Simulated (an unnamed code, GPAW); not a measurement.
# Ballistic transport through graphene, current along zigzag, 2 cells wide; a Li atom over a ring, cheap and dear

Aim: T(E), conductance and thermopower of graphene, current along zigzag, 2 cells wide; a Li atom over a ring, and what cheaper settings cost in accuracy.

Main program and level: GPAW 26.7.0 and the unnamed code; unnamed-code plane waves; Landauer transmission by layers, zero bias; PAW set soft_1, in the first sound run; inputs show where later runs differ.

### Step 1. The starting structure

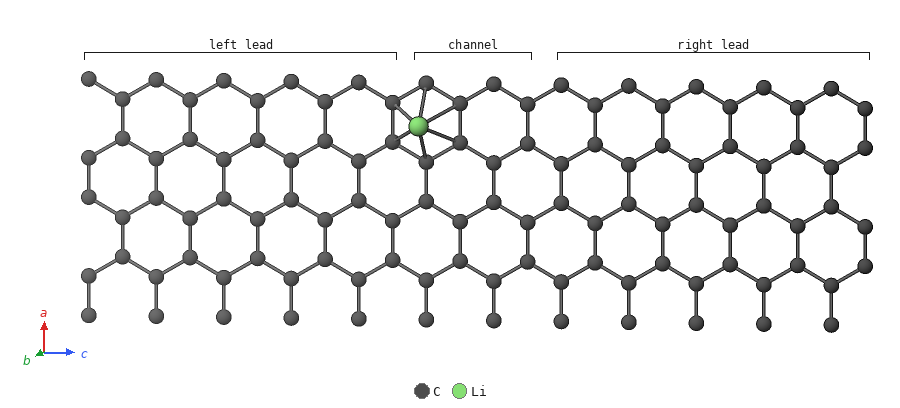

Start, viewed from the side, with the c axis across the page; carbon dark grey, lithium green. Some periodic images of atoms are drawn too.

The cell holds 97 atoms: 96 C and 1 Li. Its edges and angles: a = 8.522 Å, b = 12.000 Å, c = 29.520 Å, α = 90.0°, β = 90.0°, γ = 90.0°. Regions: left lead, 40 atoms (40 C); channel, 17 atoms (16 C and 1 Li); right lead, 40 atoms (40 C). Vacuum lies along b. The structure is stacked along c, and the current runs across the ab planes.

### Step 2. Plane waves, r2SCAN

A plane-wave run comes first: its basis does not favour the atoms, so it serves as the reference for the orbital bases.

Input file input.yaml:

```yaml
crystal:
  lattice:
    - [8.5216899732, 0.0, 0.0]
    - [0.0, 12.0, 0.0]
    - [0.0, 0.0, 29.52]
  atoms:
    - { symbol: C, position: [0.0, 0.5, 0.0208333333] }
    - { symbol: C, position: [0.166666667, 0.5, 0.0208333333] }
    - { symbol: C, position: [0.5, 0.5, 0.0208333333] }
    - { symbol: C, position: [0.666666667, 0.5, 0.0208333333] }
    - { symbol: C, position: [0.25, 0.5, 0.0625] }
    - { symbol: C, position: [0.416666667, 0.5, 0.0625] }
    - { symbol: C, position: [0.75, 0.5, 0.0625] }
    - { symbol: C, position: [0.916666667, 0.5, 0.0625] }
    - { symbol: C, position: [0.0, 0.5, 0.1041666667] }
    - { symbol: C, position: [0.166666667, 0.5, 0.1041666667] }
    - { symbol: C, position: [0.5, 0.5, 0.1041666667] }
    - { symbol: C, position: [0.666666667, 0.5, 0.1041666667] }
    - { symbol: C, position: [0.25, 0.5, 0.1458333333] }
    - { symbol: C, position: [0.416666667, 0.5, 0.1458333333] }
    - { symbol: C, position: [0.75, 0.5, 0.1458333333] }
    - { symbol: C, position: [0.916666667, 0.5, 0.1458333333] }
    - { symbol: C, position: [0.0, 0.5, 0.1875] }
    - { symbol: C, position: [0.166666667, 0.5, 0.1875] }
    - { symbol: C, position: [0.5, 0.5, 0.1875] }
    - { symbol: C, position: [0.666666667, 0.5, 0.1875] }
    - { symbol: C, position: [0.25, 0.5, 0.2291666667] }
    - { symbol: C, position: [0.416666667, 0.5, 0.2291666667] }
    - { symbol: C, position: [0.75, 0.5, 0.2291666667] }
    - { symbol: C, position: [0.916666667, 0.5, 0.2291666667] }
    - { symbol: C, position: [0.0, 0.5, 0.2708333333] }
    - { symbol: C, position: [0.166666667, 0.5, 0.2708333333] }
    - { symbol: C, position: [0.5, 0.5, 0.2708333333] }
    - { symbol: C, position: [0.666666667, 0.5, 0.2708333333] }
    - { symbol: C, position: [0.25, 0.5, 0.3125] }
    - { symbol: C, position: [0.416666667, 0.5, 0.3125] }
[... 61 atom lines left out ...]
    - { symbol: C, position: [0.5, 0.5, 0.9375] }
    - { symbol: C, position: [0.666666667, 0.5, 0.9375] }
    - { symbol: C, position: [0.25, 0.5, 0.9791666667] }
    - { symbol: C, position: [0.416666667, 0.5, 0.9791666667] }
    - { symbol: C, position: [0.75, 0.5, 0.9791666667] }
    - { symbol: C, position: [0.916666667, 0.5, 0.9791666667] }
kpoints:
  mp_grid: { grid: [5, 1, 2] }
hamiltonian:
  xc: r2scan
  pseudopotentials: { kind: paw, paw: { folder: soft_1 } }
scf:
  occupations: { method: fermi_dirac, width: 0.1 }
output:
  transmission: { leads: [[0, 8]], e_range: [-1, 1], de: 0.05, kmesh: [15, 1] }
  write_potential: true
  write_density: true
  volumetric_format: npy
```

Run with:

```console
dft run input.yaml --threads 4 --pin off --max-ram 12288MiB --backend cpu --events-out ev --progress --plain --runs-dir out
```

Numbers of over 12 decimals in the logs are rounded to 6 here.

Output:

```text
Engine: dft, aarch64-unknown-linux-gnu
Pseudopotentials: kind: paw
Pseudopotential: C, paw, valence charge 4, recommended cutoff 500 eV (meta_gga), soft_1/C.paw
Pseudopotential: Li, paw, valence charge 3, recommended cutoff 500 eV (meta_gga), soft_1/Li.paw
Functional definition: r2SCAN
  parameter k0 = 0.174
  parameter k1 = 0.065
  parameter a1 = 4.9479
  exchange = r2scan_x(k0 = k0, k1 = k1, a1 = a1)
  correlation = r2scan_c
Crystal: 97 atoms, lattice volume = 3018.723 Å³
Basis set: ecut = 500 eV, 76583 PW (Γ), exchange–correlation on 256×360×864 points (64 copies of the dense FFT grid, shifted against one another)
Bands: 291, of which v1, the nominal top of the filled ones, is band 194 counted from 1 (193 counted from 0)
Symmetry: 4 space group operations
Space group: Pmm2 (ITA 25), of the structure as read, at distance tolerance 1.4e-4 Å
k-points: 6 of 10
Non-local potential: C, projectors of the file, l = 0: 2, l = 1: 2, l = 2: 1
Non-local potential: Li, projectors of the file, l = 0: 3, l = 1: 2, l = 2: 1
PAW form: soft (Blöchl's): semilocal exchange-correlation on the pseudo side does not see the compensation charge
PAW frozen core: C, regenerated for the run's functional (the file was generated under x = pbe(κ = 0.804, μ = 0.219515), c = pbe(β = 0.066725))
PAW one-centre angular grid: C, 302 points (default); XC on 219 of its mesh's 2255 points in the sphere
PAW one-centre angular grid: Li, 302 points (default); XC on 295 of its mesh's 2161 points in the sphere
Initial density: superposition of atomic densities (neutral atoms: chi_scale 0, normalization atom)
Initial wavefunctions: pseudopotential atomic-orbital guess
Functional: x = r2scan, c = r2scan; τ floored in thin density (d = 2e-4 eV/Å³)
SCF iter   1: F=—  HF=-24408.179124 eV  |F-HF|=—  |Δ(HF+E_count)|=         —  Δρ=6.62e-2  dr2=1.21e2  dr2_τ=2.85e1  ethr=3.10e-3  ⟨swp⟩=7.0  Hψ=9378  notcnv=0  defer=371
preconditioner: auto → LDOS  [metal: Δε(μ)=0.077 eV  Ē_g=17.109 eV  σ=0.100 eV  W_gap=0.19  n_scr=388 (ndim 8)  ℏωp=13.2 eV  f_vac=0.635  D(μ)=3.41/eV (n_scr^D=4)  β→1.0]
SCF iter   2: F=—  HF=-24370.653889 eV  |F-HF|=—  |Δ(HF+E_count)|=    3.75e1  Δρ=2.16e-2  dr2=1.70e1  dr2_τ=1.59e0  ethr=3.10e-3  ⟨swp⟩=25.7  Hψ=14841  notcnv=0  defer=435
SCF iter   3: F=—  HF=-24363.283164 eV  |F-HF|=—  |Δ(HF+E_count)|=    7.37e0  Δρ=1.74e-3  dr2=5.36e-2  dr2_τ=5.72e-3  ethr=3.10e-3  ⟨swp⟩=12.2  Hψ=6493  notcnv=0  defer=402
SCF iter   4: F=—  HF=-24363.292462 eV  |F-HF|=—  |Δ(HF+E_count)|=   9.30e-3  Δρ=4.99e-4  dr2=2.15e-2  dr2_τ=1.02e-3  ethr=1.39e-5  ⟨swp⟩=5.5  Hψ=4185  notcnv=0  defer=413
SCF iter   5: F=—  HF=-24363.285913 eV  |F-HF|=—  |Δ(HF+E_count)|=   6.55e-3  Δρ=8.56e-5  dr2=2.71e-4  dr2_τ=2.06e-5  ethr=5.55e-6  ⟨swp⟩=2.3  Hψ=2327  notcnv=0  defer=410
SCF iter   6: F=—  HF=-24363.286108 eV  |F-HF|=—  |Δ(HF+E_count)|=   1.95e-4  Δρ=2.81e-5  dr2=4.67e-5  dr2_τ=2.66e-6  ethr=6.99e-8  ⟨swp⟩=2.0  Hψ=2788  notcnv=0  defer=410
SCF iter   7: F=—  HF=-24363.287175 eV  |F-HF|=—  |Δ(HF+E_count)|=   1.07e-3  Δρ=9.56e-6  dr2=3.84e-6  dr2_τ=4.56e-7  ethr=1.21e-8  ⟨swp⟩=2.0  Hψ=2364  notcnv=0  defer=408
SCF iter   8: F=—  HF=-24363.287174 eV  |F-HF|=—  |Δ(HF+E_count)|=   1.09e-6  Δρ=1.94e-6  dr2=1.87e-7  dr2_τ=1.46e-8  ethr=9.93e-10  ⟨swp⟩=2.0  Hψ=2500  notcnv=0  defer=408
SCF iter   9: F=-24363.287174 eV  HF=-24363.287174 eV  |F-HF|=2.94e-8  |Δ(HF+E_count)|=   3.85e-8  Δρ=6.70e-7  dr2=1.73e-8  dr2_τ=1.44e-9  ethr=2.58e-11  ⟨swp⟩=39.2  Hψ=19169  notcnv=0
SCF 1 converged in 9 iterations: F = -24363.287174 eV  dr2 = 1.73e-8
  greatest PAW one-centre occupation: 0.999 electrons in one spin orbital (limit 2), on the Li atom at site 44 (counted from 0), in its partial waves of l = 0
transmission: 33 of 328 steps passed
transmission: 66 of 328 steps passed
[...]
transmission: 328 of 328 steps passed
WARN: The input density's exchange-correlation potential varies sharply where the density is thin. Do not read a vacuum level from v_tot or v_xc, or from such a field of the output density. On a cell that repeats whose density bears no net charge and no dipole along the vacuum's axis use v_es (v_loc + v_h of the components); under efield.dipole_correction with no amplitude use v_es + v_field, which holds any external [...]
SCF converged after 9 iterations
Free energy (F): -24363.287174 eV
Harris-Foulkes:  -24363.287174 eV  (|F-HF|=2.94e-8)
Internal energy: -24363.160106 eV  (E = F + TS)
E sigma→0 (E₀):  -24363.223640 eV
Entropy (-TS):   -0.127068 eV (-1.310 meV/atom)
Fermi energy:    -0.370041 eV
--- Per-component energies (eV) ---
  E_band       = -4209.628102
  E_kinetic    = 8519.378271
  E_local      = -88090.242021  (includes V_loc(G=0)·N_el)
  E_nonlocal   = 2195.663783
  E_hartree    = 39858.898775
  E_xc         = -4438.225706
  E_vxc        = -6122.504472  (∫ρ·V_xc dr)
  E_paw        = -9781.920509  (= ΣΔE_a)
  E_vpaw       = -776.459640  (= ΣTr[D̂ρ^β])
  E_aug_tail   = 0.000195  (compensation charges beyond the density's cutoff)
  E_vtau       = 346.747263  (kinetic-family band-sum trace: ∫τ·v_τ [+ j·A + Jᵃ·Aᵃ] dr)
  E_ewald      = 27375.665402
  E_core_change = -2.378295  (= ΣΔE_core)
  E_smearing   = -0.127068  (= −TS)
  E_closure    = 0.000000  (closes the sum)
  Σ components = -24363.287174   (vs F -24363.287174, Δ=0.00e0)
--- Band table (eV; the first three rows and the last of 6) ---
  k-point 0: bands = [... 190 lower, -2.0106, -0.9637, -0.9564, -0.9374, -0.9278, -0.0365, 0.0572, 0.4221, ... 93 higher]
  k-point 1: bands = [... 190 lower, -1.6057, -1.5216, -1.5065, -0.4210, -0.3958, -0.2806, -0.2780, 0.2137, ... 93 higher]
  k-point 2: bands = [... 190 lower, -2.3794, -1.7365, -1.7364, -0.2195, -0.2042, 0.4673, 0.4788, 0.4915, ... 93 higher]
  k-point 5: bands = [... 190 lower, -2.9616, -2.4089, -2.4051, 0.3012, 0.3128, 0.6531, 0.6534, 1.0135, ... 93 higher]
--- Transmission ---
  basis      : 1061 plane waves across, 41 finite elements along
  points     : 8, standing for a mesh of 15 x 1
  energies   : 41 from -1.000000 to 1.000000 eV about the Fermi level, 0.050000 eV apart; the leads are filled to 0.000000 eV, and channels, transmission and decay are at 0.000000 eV
  crystal 0  : C8, at the sites [0, 8], period 2.4600 Å, over 28.29 Å; its Hamiltonian steps by up to 42.2 meV: too much for a lead, lay more layers or, if its atoms are ordered, name the step of that order
    offset         : up to 0.0000 Å between an atom of the period and one for which it stands
    channels       : 1.333333e-1 a spin
    conductance    : none, the energies end too early or step too widely for 300 K: set another output.transmission.e_range or a lower de, or, where they end at an eighth of basis.ecutwfc, a higher one
    slowest decay  : 0.0057 /Å at (0.0667, 0.0000)
  junction   : crystal 0 to crystal 0, -1.76 to 25.30 Å
    transmission   : 1.327110e-1 a spin
    conductance    : none, the energies end too early or step too widely for 300 K: set another output.transmission.e_range or a lower de, or, where they end at an eighth of basis.ecutwfc, a higher one
```

Wall time 2.4 h (4 threads of Arm Neoverse V1, shared host); peak memory 11 GiB.

Reading the cycles: dr2 is the Hartree energy of the density residual (eV), the measure of convergence; HF is the Harris–Foulkes estimate of the energy, which meets the free energy F at convergence.

This step gave:

```
free energy                                             : -24363.2872 eV
smearing term TS                                        : 0.1271 eV
symmetry operations                                     : 4
lead level                                              : 0 eV from the Fermi level
transmission at the Fermi level (one spin)              : 0.1327
open channels of the lead at the Fermi level (one spin) : 0.1333
step of the potential along the lead                    : 42.2 meV
offset of the lead                                      : 0 Å
slowest decay of the lead                               : 0.0057 Å⁻¹
```

One spin. Transmission, zone mean against energy, zero at the Fermi level:

```csv
energy (eV),"transmission, zone mean"
-1.000,0.363
-0.850,0.283
-0.700,0.224
-0.550,0.133
-0.400,0.133
-0.250,0.133
-0.100,0.133
0.000,0.133
0.100,0.332
0.250,0.380
0.400,0.598
0.550,0.687
0.700,0.707
0.850,0.852
1.000,1.00
```

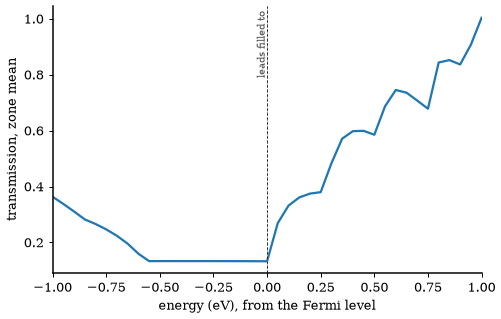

Transmission, zone mean, plotted against energy.

One spin. The open channels, zone mean by energy, zero at the Fermi level:

```csv
energy (eV),"open channels, zone mean"
-1.000,0.667
-0.800,0.4
-0.600,0.4
-0.400,0.133
-0.200,0.133
0.000,0.133
0.200,0.4
0.400,0.667
0.600,0.933
0.800,1.2
1.000,1.47
```

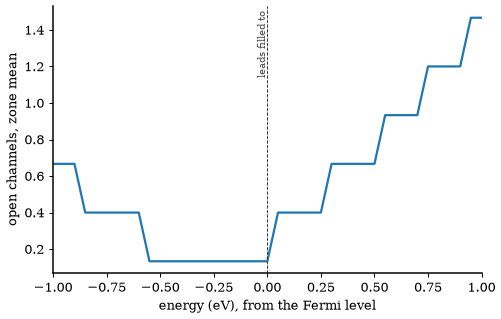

Open channels, zone mean, plotted against energy.

At 0.0000 eV from the Fermi level; k in fractions of b1, b2; points that symmetry leaves. k resolved, by row:

```csv
spin,k1,k2,weight,t_junction_0,channels_crystal_0
-,0,0,0.06667,1.991,2
-,0.06667,0,0.1333,0,0
-,0.1333,0,0.1333,0,0
-,0.2,0,0.1333,0,0
-,0.2667,0,0.1333,0,0
-,0.3333,0,0.1333,0,0
-,0.4,0,0.1333,0,0
-,0.4667,0,0.1333,0,0
```

Crystal 0, spin -, k parallel (0, 0); distinct values, listed up to 1.5 1/Å. Im kz of the slowest decaying states against energy, zero at the Fermi level:

```csv
energy (eV),decay 1 = decay 2 (Å⁻¹),decay 3 (Å⁻¹),decay 4 (Å⁻¹)
-1.000,0.260,0.391,0.455
-0.850,0.261,0.398,0.458
-0.700,0.261,0.405,0.460
-0.550,0.259,0.412,0.462
-0.400,0.257,0.418,0.464
-0.250,0.253,0.423,0.465
-0.100,0.248,0.428,0.466
0.000,0.244,0.431,0.467
0.100,0.239,0.434,0.468
0.250,0.231,0.439,0.468
0.400,0.222,0.443,0.469
0.550,0.210,0.446,0.469
0.700,0.197,0.449,0.469
0.850,0.181,0.452,0.469
1.000,0.163,0.455,0.469
```

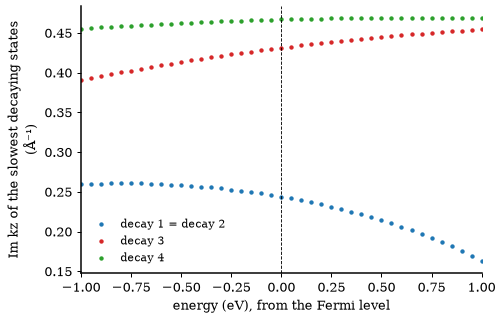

Im kz of the slowest decaying states against energy.

Crystal 0, spin -, k parallel (0, 0). The Re kz of states that move upwards by energy, zero at the Fermi level:

```csv
energy (eV),channel 1 (Å⁻¹),channel 2 (Å⁻¹)
-1.000,-0.966,0.719
-0.850,-0.943,0.749
-0.700,-0.920,0.777
-0.550,-0.896,0.804
-0.400,-0.871,0.831
-0.250,-0.846,0.857
-0.100,-0.819,0.882
0.000,-0.801,0.899
0.100,-0.782,0.915
0.250,-0.752,0.938
0.400,-0.721,0.962
0.550,-0.686,0.984
0.700,-0.648,1.01
0.850,-0.606,1.03
1.000,-0.556,1.05
```

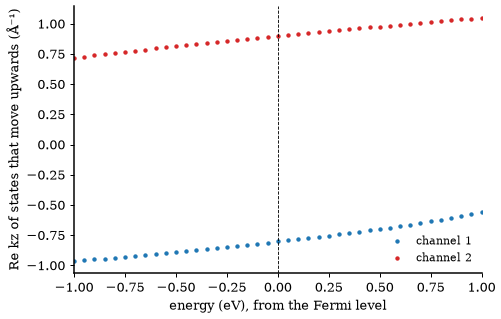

Re kz of states that move upwards against energy.

The electrostatic potential energy of an electron (with the applied field's), less the Fermi level, planar mean oscillates, so the rows of the table below give means over windows of 1.23 Å about each position, cut where the curve ends. Its first 14 maxima inside the range that stand out by 2 % of the span (Å: eV): 1.2: 2.04, 2.5: 2.01, 3.7: 1.96, 4.9: 1.90, 6.2: 1.81, 7.4: 1.70, 8.6: 1.56, 9.8: 1.36, 11.1: 1.08, 12.3: 0.548, 13.5: 0.548, 14.8: 1.08, 16.0: 1.36, 17.2: 1.56. Its first 14 minima: 0.7: 0.525, 1.9: 0.497, 3.1: 0.456, 4.4: 0.400, 5.6: 0.326, 6.8: 0.229, 8.1: 0.100, 9.3: -0.0693, 10.5: -0.306, 11.8: -0.676, 13.0: -1.37, 14.1: -0.676, 15.3: -0.306, 16.5: -0.0693.

Electrostatic potential energy of an electron (with the applied field's), less the Fermi level, planar mean against z; means over each step:

```csv
z (Å),"electrostatic potential energy of an electron (with the applied field's), less the Fermi level, planar mean (eV)"
0.61,1.22
1.84,1.20
3.08,1.16
4.30,1.10
5.54,1.03
6.77,0.930
8.00,0.803
9.22,0.636
10.46,0.401
11.69,0.0280
12.92,-0.524
14.14,0.0280
15.38,0.401
16.61,0.636
17.83,0.803
19.06,0.930
20.29,1.03
21.52,1.10
22.75,1.16
23.98,1.20
25.21,1.22
26.44,1.24
27.67,1.24
28.90,1.15
```

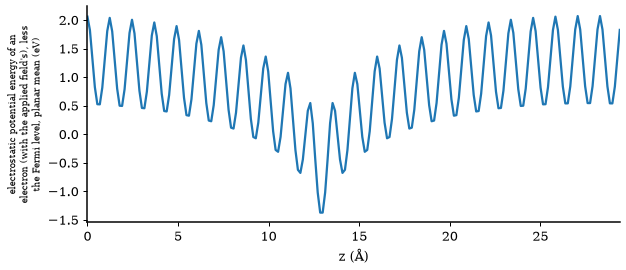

Electrostatic potential energy of an electron (with the applied field's), less the Fermi level, planar mean, plotted against z.

The valence density, planar mean oscillates, so the rows of the table below give means over windows of 1.23 Å about each position, cut where the curve ends. Its first 14 maxima inside the range that stand out by 2 % of the span (Å: e/Å³): 0.5: 0.131, 1.8: 0.131, 3.0: 0.131, 4.2: 0.131, 5.5: 0.131, 6.7: 0.131, 7.9: 0.131, 9.2: 0.131, 10.4: 0.131, 11.8: 0.132, 13.0: 0.166, 14.1: 0.132, 15.4: 0.131, 16.7: 0.131. Its first 14 minima: 1.2: 0.121, 2.5: 0.121, 3.7: 0.121, 4.9: 0.121, 6.2: 0.121, 7.4: 0.121, 8.6: 0.121, 9.8: 0.122, 11.1: 0.122, 12.3: 0.124, 13.5: 0.124, 14.8: 0.122, 16.0: 0.122, 17.2: 0.121.

The valence density, planar mean by z; means over each step:

```csv
z (Å),"valence density, planar mean (e/Å³)"
0.61,0.127
1.84,0.127
3.08,0.127
4.30,0.127
5.54,0.127
6.77,0.127
8.00,0.127
9.22,0.127
10.46,0.128
11.69,0.129
12.92,0.145
14.14,0.129
15.38,0.128
16.61,0.127
17.83,0.127
19.06,0.127
20.29,0.127
21.52,0.127
22.75,0.127
23.98,0.127
25.21,0.127
26.44,0.127
27.67,0.127
28.90,0.128
```

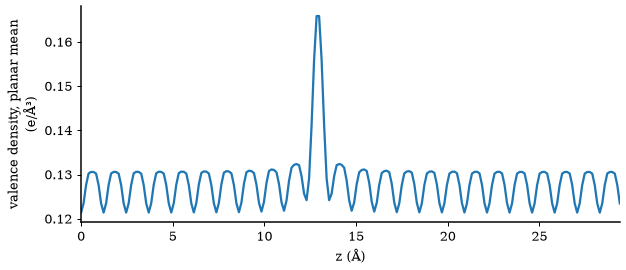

Valence density, planar mean against z.

T at the Fermi level is 0.133; the potential still steps by 42.2 meV from one lead period to the next, more than the program accepts for a lead, so the cell is too short for a firm reference, and the program's own error estimates apply.

(Part 1 of 3 ends here.)

[Logs are printed without paths, hosts, clocks, repeated set-up lines and the standing remarks that a program may print on its own settings, such as how far it seeks lower states.]

[Hosts, paths, dates, database ids (printed as entryN), source tags and the programs' standing remarks are cut or masked in the printed files.]
